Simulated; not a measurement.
# CaTiO₃ seen along its three axes

CaTiO₃, trigonal, space group R3̄c (No. 167), a = 5.409 Å and c = 13.130 Å. This is the relaxed structure, by PBEsol.

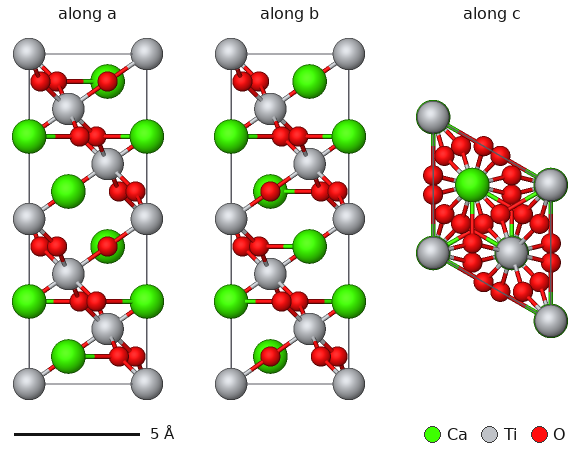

Down c the outline of the cell is a rhombus with angles of 60° and 120°, 5.41 Å on a side. The other two views show the cell's height c = 13.13 Å.

Atoms that lie behind one another merge in such a view: the 50 balls drawn show at 30 places down a, 30 places down b and 28 places down c.

This arrangement was built for the calculation; it isn't taken from a measured crystal.

Run time: 39 s on 8 threads of Intel Xeon at 2.70GHz, shared host (cell relaxation, PBEsol, CaTiO3, 10 atoms, k-mesh 8×8×8, cutoff 420 eV).
